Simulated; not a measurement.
# BBi: a single-point run

Aim: a sound single-point run of BBi. The structure is shown as the input types it. The cell is built on a prototype (CsCl type) and needn't be the phase found in nature.

Computed with an electronic-structure code (density functional or hybrid calculation with the settings of its input, plane waves, unless a step's input says otherwise).

7 further runs of the same task are left out: 5 for a known fault of the program, 1 that didn't finish, 1 set aside as unsound or not needed.

**1. Starting point**

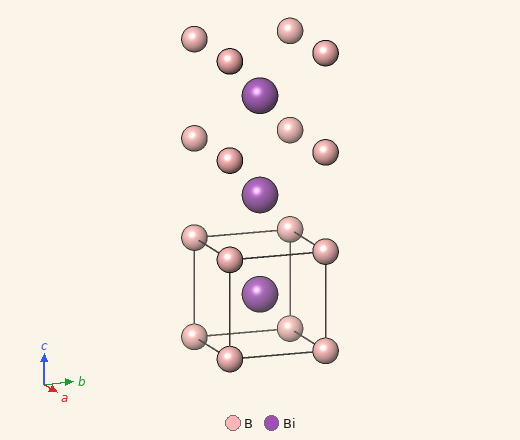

The starting structure, seen slightly off an axis (boron pink, bismuth purple). 1×1×3 cells are drawn. Atoms on the faces are drawn again on the opposite ones.

Structure file:

```cif
data_structure
_symmetry_space_group_name_H-M 'Pm-3m'
_symmetry_Int_Tables_number 221
_cell_length_a 3.3701
_cell_length_b 3.3701
_cell_length_c 3.3701
_cell_angle_alpha 90.000
_cell_angle_beta 90.000
_cell_angle_gamma 90.000
_cell_volume 38.28
loop_
_atom_site_label
_atom_site_type_symbol
_atom_site_symmetry_multiplicity
_atom_site_Wyckoff_symbol
_atom_site_fract_x
_atom_site_fract_y
_atom_site_fract_z
_atom_site_occupancy
B1 B 1 a 0.00000 0.00000 0.00000 1
Bi1 Bi 1 b 0.50000 0.50000 0.50000 1
```

**2. The calculation**

input.yaml

```yaml
crystal:
  lattice:
    - [3.3701290311, 0.0, 0.0]
    - [0.0, 3.3701290311, 0.0]
    - [0.0, 0.0, 3.3701290311]
  atoms:
    - { symbol: B, position: [0.0, 0.0, 0.0] }
    - { symbol: Bi, position: [0.5, 0.5, 0.5] }
kpoints:
  mp_grid: { grid: [4, 4, 4] }
hamiltonian:
  xc:
    exchange: pbe
    correlation: pbe
    exx: { coeff: 1.5, omega: 0.2078 }
scf:
  occupations: { method: fermi_dirac, width: 0.02 }
  n_extra_bands: 4
output:
  forces: true
  stress: true
  eigenvalues: true
```

The run is started by

```sh
$ dft run input.yaml --threads 4 --pin off --max-ram 3686MiB --backend cpu --events-out ev --progress --plain --runs-dir out
```

Log:

```text
Error: invalid value for `hamiltonian.xc.exx.coeff`: must be finite and in (0, 1]; got 1.5
```

Run time: 0.02 s. Hardware: 4 threads of Arm Neoverse V1, shared host; peak memory 0.023 GiB.

**3. Reading the log**

The run ended at the input check. Its message: «invalid value for `hamiltonian.xc.exx.coeff`: must be finite and in (0, 1]; got 1.5»

The number typed is not permitted for that setting.

Fix: set an allowed value.

**4. Outcome**

```
quantity               value
  ending             refused
   cause  value out of range
```

**Reading.** The run has to be repeated with the input mended.
